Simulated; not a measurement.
GdPd3: single-point calculation (part 1 of 2)

The run: single-point calculation of GdPd3 (4 atoms in the cell). Method and program: DFT HSE06, scalar-relativistic, plane waves, PAW, spin-polarised (unnamed code).

Figures and captions count atoms from 1; the log counts them from 0 in places.

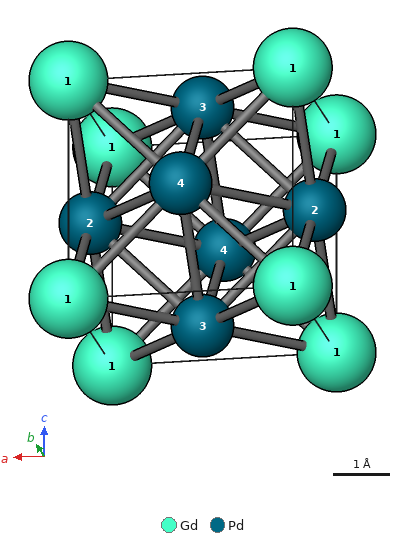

The input geometry (ball-and-stick view of the cell of the calculation, seen at an oblique angle; atoms are numbered from 1 in the order of the input). An atom can appear more than once, as a periodic image. Near neighbours in the periodic cell (some may lie outside the picture): Gd has 12 Pd at 2.94 Å; Pd has 4 Gd at 2.94 Å and 8 Pd at 2.94 Å.

## The input
```yaml
crystal:
  lattice:
    - [4.1545574976, 0.0, 0.0]
    - [0.0, 4.1545574976, 0.0]
    - [0.0, 0.0, 4.1545574976]
  atoms:
    - { symbol: Gd, position: [0.0, 0.0, 0.0], spin: 7.73 }
    - { symbol: Pd, position: [0.0, 0.5, 0.5] }
    - { symbol: Pd, position: [0.5, 0.5, 0.0] }
    - { symbol: Pd, position: [0.5, 0.0, 0.5] }
basis:
  ecutwfc: 420
  ecutrho_ratio: 4
kpoints:
  mp_grid: { grid: [6, 6, 6] }
hamiltonian:
  xc: hse06
scf:
  occupations: { method: gaussian, width: 0.05 }
output:
  forces: true
  stress: true
  eigenvalues: true
  populations: true
  hubbard: { sites: [{ species: Gd, l: f }] }
  write_density: true
  write_potential: true
  elf: true
  volumetric_format: npy
magnetization:
  spin_polarized: true
checkpoint:
  read: start.run
  write: ck
  compress: false
  write_wavefunctions: false
  write_every: 100000
```

Machine: 4 threads of AMD EPYC (Zen 5), 32 GiB of memory available, shared host.

Launch command:
```bash
dft run input.yaml --threads 4 --pin off --max-ram 7168MiB --backend cpu --events-out ev --progress --plain --runs-dir out
```

## Log
```
Warning: output.stress: scf.convergence.dr2_threshold = 1e-7 eV (the SCF's general default) is looser than the 4e-10 eV advised for a printed stress (1e-10 eV for each atom of the cell: 4). What an SCF threshold leaves in a stress goes as its square root, and in the free energy as the threshold itself, and one threshold admits the most on a small cell: of the crystals measured, under no hybrid functional and no lock of the moments, on runs that ended without the residual-converged pass, on stresses that held no estimate of that error, the worst erred by over 100 MPa in a component at 1e-7 eV an atom and by under 5 at 1e-10. Set scf.convergence.dr2_threshold to 4e-10 eV or tighter. The threshold is an SCF's pass mark: one that does not reach it within its budget of iterations ends unconverged, or closes short of it on a stop that the run arms, and scf.convergence.dr2_threshold's page says what that costs each kind of run
Warning: output.stress: scf.exx.energy_threshold = 1e-6 eV is looser than the 4e-8 eV advised for a stress under a hybrid functional (1e-8 eV for each atom of the cell: 4). Every SCF of the exchange loop can meet its threshold on dr2 while the loop round them stops early: no threshold on dr2 bounds what that leaves in the stress. Set scf.exx.energy_threshold to 4e-8 eV or tighter. The threshold is the loop's pass mark: a loop that does not reach it within its budget of cycles ends unconverged, and scf.exx.energy_threshold's page has the law
Warning: checkpoint.read: hamiltonian.xc differs: saved pbe, current hse06; the SCF iterates under this deck's functional from the saved state
Warning: checkpoint.read: the saved state's DFT+U term is not this run's: `term`: saved present, current none. As far as this difference goes, the run starts from the state without its orbitals and occupation matrices. It converges under its own deck, and can end on the saved state's solution where another lies lower in energy: compare its result with that of a run that reads no state
Gd: projections on atomic orbitals take those of the free atom [Kr 4d10] 4f7 5s2 5p6 5d1 6s2, of charge +0.00 (hamiltonian.pseudopotentials.projection_atoms); the dataset's partial waves leave at most 2.5e-4 of an orbital's norm unspanned inside its sphere
Engine: dft, x86_64-unknown-linux-gnu
Pseudopotentials: kind: paw
Pseudopotential: Gd, paw, valence charge 18, recommended cutoff 420 eV (normal), Gd.paw
Pseudopotential: Pd, paw, valence charge 18, recommended cutoff 420 eV (normal), Pd.paw
Functional definition: HSE06
  parameter a = 0.25
  parameter omega = 0.11/bohr
  exchange = pbe_x - a*pbe_x_sr(omega) + a*exact_x_sr(omega)
  correlation = pbe_c
Crystal: 4 atoms, lattice volume = 71.709 Å³
Basis set: ecut = 420 eV, 1365 PW (Γ), exchange–correlation on 60×60×60 points (8 copies of the dense FFT grid, shifted against one another)
Bands: 48, of which v1, the nominal top of the filled ones, is band 36 counted from 1 (35 counted from 0)
Symmetry: 48 space group operations
Space group: Pm-3m (ITA 221), of the structure as read, at distance tolerance 4.2e-5 Å
Magnetic group: BNS 221.92 (UNI 1594), of the structure as read, at distance tolerance 4.2e-5 Å
k-points: 20 of 216
Non-local potential: Gd, projectors of the file, l = 0: 3, l = 1: 2, l = 2: 2, l = 3: 3
Non-local potential: Pd, projectors of the file, l = 0: 2, l = 1: 2, l = 2: 2, l = 3: 1
PAW form: soft (Blöchl's): semilocal exchange-correlation on the pseudo side does not see the compensation charge
PAW frozen core: Gd, regenerated for the run's functional, and the local potential with it (the file was generated under x = pbe(κ = 0.804, μ = 0.2195149727645171), c = pbe(β = 0.06672455060314922))
PAW frozen core: Pd, regenerated for the run's functional, and the local potential with it (the file was generated under x = pbe(κ = 0.804, μ = 0.2195149727645171), c = pbe(β = 0.06672455060314922))
PAW one-centre angular grid: Gd, 590 points (default); XC on 96 Gauss nodes
PAW one-centre angular grid: Pd, 590 points (default); XC on 64 Gauss nodes
Initial density: read from a saved state, or passed on in memory by an earlier SCF of this step, an earlier step, the calling program or the single point that the run made first
Starting moments: Σ|m| = 7.73 μB on 1 of 4 sites; this step starts from the density that it was given
Initial wavefunctions: pseudopotential atomic-orbital guess
Functional: x = pbe(κ = 0.804, μ = 0.2195149727645171) + 0.25 (exact − pbe) at short range (hse, ω = 0.20786987370883472 Å⁻¹), c = pbe(β = 0.06672455060314922); HSE06 as pw.x's `hse` composes it (authors' and Libxc's form: `xc: wpbeh`)
Exchange kernel: α = 0.2500, screened, ω = 0.2079 Å⁻¹, Wigner–Seitz truncation, v(0) = 1046.8449 eV·Å³, q-mesh 6×6×6, nearest image of the exchange supercell L = 24.93 Å, pair-density grid 20×20×20, without the augmentation charges, whose exchange is taken in its separable form by FFT convolution over the k-point mesh (sized by the pseudopotential files, 30×30×30 at the most), smooth part of the exact exchange by density-matrix convolution
Frozen-core exchange: fock
iter 1 solved again at ethr=5.51e-4 eV; its pass at ethr=1.00e-1 eV (dr2=3.97e-1 eV) is discarded
SCF iter   1: F=—  HF=-30264.674908 eV  |F-HF|=—  |Δ(HF+E_count)|=         —  Δρ=1.19e-2 (↑1.19e-2 ↓8.34e-3)  dr2=4.29e-1  dr2_m=7.19e-3  M=7.219 μB ∫|m|=7.280 μB  β_m=0.30  ethr=5.51e-4  ⟨swp⟩=4.3  Hψ=8388  notcnv=0
preconditioner: auto → none  [insulator: Δε(μ)=0.057 eV  Ē_g=11.593 eV  σ=0.050 eV  W_gap=0.54  n_scr=26 (ndim 8)  ℏωp=29.7 eV  f_vac=0.000  D(μ)=2.14/eV (n_scr^D=18)]
iter 2 solved again at ethr=2.39e-5 eV; its pass at ethr=5.51e-4 eV (dr2=1.72e-2 eV) is discarded
SCF iter   2: F=—  HF=-30264.625640 eV  |F-HF|=—  |Δ(HF+E_count)|=   4.93e-2  Δρ=4.74e-3 (↑4.74e-3 ↓4.26e-3)  dr2=2.07e-2  dr2_m=3.06e-3  M=7.240 μB ∫|m|=7.313 μB  β_m=0.33  ethr=2.39e-5  ⟨swp⟩=2.5  Hψ=8107  notcnv=0
SCF iter   3: F=—  HF=-30264.617797 eV  |F-HF|=—  |Δ(HF+E_count)|=   7.84e-3  Δρ=2.53e-3 (↑2.53e-3 ↓2.43e-3)  dr2=9.86e-3  dr2_m=1.13e-3  M=7.250 μB ∫|m|=7.333 μB  β_m=0.41  ethr=2.31e-5  ⟨swp⟩=3.3  Hψ=4281  notcnv=0
SCF iter   4: F=—  HF=-30264.616406 eV  |F-HF|=—  |Δ(HF+E_count)|=   1.39e-3  Δρ=1.01e-3 (↑8.00e-4 ↓1.01e-3)  dr2=9.04e-4  dr2_m=2.68e-4  M=7.275 μB ∫|m|=7.371 μB  β_m=0.55  ethr=1.04e-5  ⟨swp⟩=3.0  Hψ=4116  notcnv=0
SCF iter   5: F=—  HF=-30264.617335 eV  |F-HF|=—  |Δ(HF+E_count)|=   9.29e-4  Δρ=4.05e-4 (↑3.13e-4 ↓4.05e-4)  dr2=9.48e-5  dr2_m=7.85e-5  M=7.299 μB ∫|m|=7.407 μB  β_m=0.67  ethr=6.44e-7  ⟨swp⟩=3.4  Hψ=4311  notcnv=0
SCF iter   6: F=—  HF=-30264.617691 eV  |F-HF|=—  |Δ(HF+E_count)|=   3.56e-4  Δρ=2.30e-4 (↑2.30e-4 ↓2.09e-4)  dr2=3.52e-5  dr2_m=3.10e-5  M=7.315 μB ∫|m|=7.432 μB  β_m=0.84  ethr=1.73e-8  ⟨swp⟩=4.2  Hψ=6099  notcnv=0
SCF iter   7: F=-30264.617913 eV  HF=-30264.617910 eV  |F-HF|=2.30e-6  |Δ(HF+E_count)|=   2.19e-4  Δρ=7.83e-5 (↑7.83e-5 ↓6.91e-5)  dr2=6.15e-6  dr2_m=3.31e-6  M=7.336 μB ∫|m|=7.465 μB  ethr=6.08e-9  ⟨swp⟩=5.0  Hψ=5980  notcnv=0
SCF 1 stopped early in 7 iterations: F = -30264.617913 eV  dr2 = 6.15e-6
  greatest PAW one-centre occupation: 1.002 electrons in one spin orbital (limit 2), on the Gd atom at site 0 (counted from 0), in its partial waves of l = 0
hybrid outer 1: dexx = +7.394e-2 eV, tail = 5.19e-4 eV
Initial density: handed on by an earlier stage of this run
Initial wavefunctions: those handed on with the density
Exchange kernel: α = 0.2500, screened, ω = 0.2079 Å⁻¹, Wigner–Seitz truncation, v(0) = 1046.8449 eV·Å³, q-mesh 6×6×6, nearest image of the exchange supercell L = 24.93 Å, pair-density grid 20×20×20, without the augmentation charges, whose exchange is taken in its separable form by FFT convolution over the k-point mesh (sized by the pseudopotential files, 30×30×30 at the most), smooth part of the exact exchange by density-matrix convolution
Frozen-core exchange: fock
SCF iter   1: F=—  HF=-30264.615541 eV  |F-HF|=—  |Δ(HF+E_count)|=         —  Δρ=1.50e-4 (↑9.92e-5 ↓1.50e-4)  dr2=3.16e-5  dr2_m=3.96e-6  M=7.340 μB ∫|m|=7.468 μB  β_m=0.30  ethr=3.60e-6  ⟨swp⟩=3.0  Hψ=4137  notcnv=0
preconditioner: auto → Kerker (q_TF=auto, 2.730 Å⁻¹)  [metal: Δε(μ)=0.016 eV  Ē_g=11.504 eV  σ=0.050 eV  W_gap=0.18  n_scr=26 (ndim 8)  ℏωp=29.7 eV  f_vac=0.000  D(μ)=1.90/eV (n_scr^D=18)]
spin=Collinear: Kerker preconditioning applied to the charge; magnetization (m = ρ↑ − ρ↓) channel mixes plain (no charge-response kernel on spin).
SCF iter   2: F=—  HF=-30264.615558 eV  |F-HF|=—  |Δ(HF+E_count)|=   1.66e-5  Δρ=1.28e-4 (↑8.22e-5 ↓1.28e-4)  dr2=2.69e-5  dr2_m=2.66e-6  M=7.342 μB ∫|m|=7.469 μB  β_m=0.57  ethr=3.98e-8  ⟨swp⟩=3.9  Hψ=4155  notcnv=0
SCF iter   3: F=—  HF=-30264.615553 eV  |F-HF|=—  |Δ(HF+E_count)|=   4.17e-6  Δρ=4.37e-5 (↑4.37e-5 ↓4.02e-5)  dr2=5.01e-6  dr2_m=2.11e-7  M=7.344 μB ∫|m|=7.470 μB  β_m=0.67  ethr=3.70e-8  ⟨swp⟩=2.9  Hψ=3448  notcnv=0
SCF iter   4: F=—  HF=-30264.615553 eV  |F-HF|=—  |Δ(HF+E_count)|=   6.21e-7  Δρ=1.82e-5 (↑1.56e-5 ↓1.82e-5)  dr2=1.15e-6  dr2_m=2.52e-8  M=7.343 μB ∫|m|=7.470 μB  β_m=0.77  ethr=6.62e-9  ⟨swp⟩=3.1  Hψ=3684  notcnv=0
SCF iter   5: F=—  HF=-30264.615552 eV  |F-HF|=—  |Δ(HF+E_count)|=   2.50e-7  Δρ=7.75e-6 (↑7.75e-6 ↓7.58e-6)  dr2=2.61e-7  dr2_m=1.14e-9  M=7.343 μB ∫|m|=7.470 μB  β_m=0.84  ethr=1.59e-9  ⟨swp⟩=3.2  Hψ=4258  notcnv=0
SCF iter   6: F=—  HF=-30264.615552 eV  |F-HF|=—  |Δ(HF+E_count)|=   5.37e-8  Δρ=2.19e-6 (↑1.78e-6 ↓2.19e-6)  dr2=1.15e-8  dr2_m=6.20e-10  M=7.343 μB ∫|m|=7.469 μB  β_m=0.80  ethr=3.58e-10  ⟨swp⟩=3.0  Hψ=4011  notcnv=0
SCF iter   7: F=-30264.615552 eV  HF=-30264.615552 eV  |F-HF|=1.24e-9  |Δ(HF+E_count)|=   1.05e-9  Δρ=1.09e-6 (↑9.74e-7 ↓1.09e-6)  dr2=2.36e-9  dr2_m=2.33e-10  M=7.343 μB ∫|m|=7.469 μB  ethr=1.50e-11  ⟨swp⟩=3.8  Hψ=4810  notcnv=0
SCF 2 converged in 7 iterations: F = -30264.615552 eV  dr2 = 2.36e-9
  Residual-converged pass: ⟨swp⟩=2.5  Hψ=3358  notcnv=0  max |occ|·‖R‖ = 2.4e-6 eV (tolerance 2.4e-6 eV)  dr2=2.38e-9  dr2_m=2.34e-10  dr2_onsite=7.40e-10  max |Δocc| = 2.5e-12
  greatest PAW one-centre occupation: 1.003 electrons in one spin orbital (limit 2), on the Gd atom at site 0 (counted from 0), in its partial waves of l = 0
hybrid outer 2: dexx = +2.074e-5 eV, tail = 3.39e-7 eV, Δε = 1.04e-2 eV (about 4.22e-4 eV left of the loop's levels)
Exchange kernel: α = 0.2500, screened, ω = 0.2079 Å⁻¹, Wigner–Seitz truncation, v(0) = 1046.8449 eV·Å³, q-mesh 6×6×6, nearest image of the exchange supercell L = 24.93 Å, pair-density grid 20×20×20, without the augmentation charges, whose exchange is taken in its separable form by FFT convolution over the k-point mesh (sized by the pseudopotential files, 30×30×30 at the most), smooth part of the exact exchange by density-matrix convolution
Frozen-core exchange: fock
SCF iter   1: F=—  HF=-30264.615554 eV  |F-HF|=—  |Δ(HF+E_count)|=         —  Δρ=6.12e-6 (↑5.23e-6 ↓6.12e-6)  dr2=9.45e-8  dr2_m=1.16e-9  M=7.343 μB ∫|m|=7.470 μB  β_m=0.30  ethr=2.35e-9  ⟨swp⟩=3.2  Hψ=4006  notcnv=0
preconditioner: auto → none  [insulator: Δε(μ)=0.085 eV  Ē_g=11.501 eV  σ=0.050 eV  W_gap=0.51  n_scr=26 (ndim 8)  ℏωp=29.7 eV  f_vac=0.000  D(μ)=1.91/eV (n_scr^D=18)]
SCF iter   2: F=-30264.615554 eV  HF=-30264.615554 eV  |F-HF|=3.85e-9  |Δ(HF+E_count)|=   1.39e-8  Δρ=3.04e-6 (↑2.80e-6 ↓3.04e-6)  dr2=6.04e-9  dr2_m=1.43e-9  M=7.343 μB ∫|m|=7.470 μB  ethr=1.27e-10  ⟨swp⟩=3.5  Hψ=4023  notcnv=0
SCF 3 converged in 2 iterations: F = -30264.615554 eV  dr2 = 6.04e-9
  Residual-converged pass: ⟨swp⟩=3.0  Hψ=4211  notcnv=0  max |occ|·‖R‖ = 2.4e-6 eV (tolerance 2.4e-6 eV)  dr2=6.08e-9  dr2_m=1.42e-9  dr2_onsite=4.56e-9  max |Δocc| = 5.2e-12
```

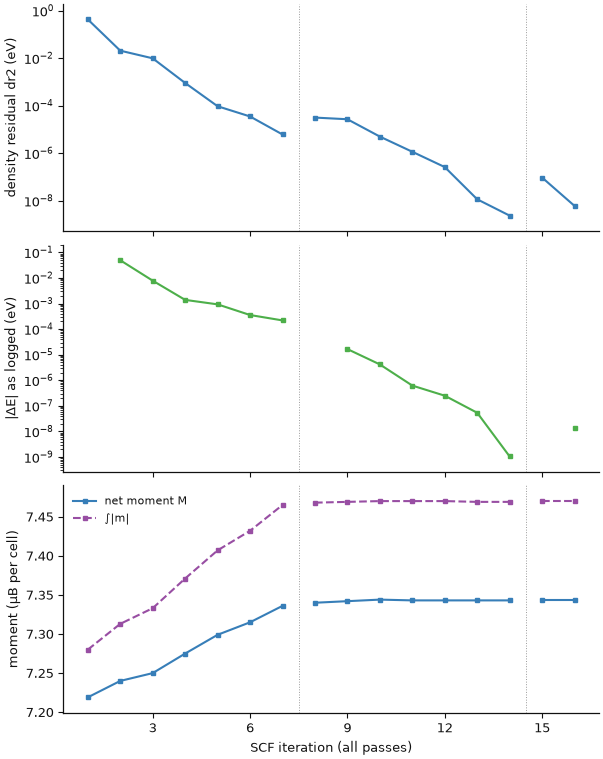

Convergence of the self-consistent field: density residual dr2, size of the energy change and magnetic moment against the SCF iteration. Each stretch between dotted lines is one SCF of the hybrid functional between two exact rebuilds of the exchange operator by the outer loop. Early passes are stopped at a loose threshold. The passes take 7, 7 and 2 iterations. The net moment goes from 7.2 to 7.3 μB per cell.

Timing: the HSE06 single point behind this (4 atoms in its input) took 47 s of wall time on 4 threads of AMD EPYC 9R45 (Zen 5). The machine was shared, so the time is rough. The unnamed code was a development build.
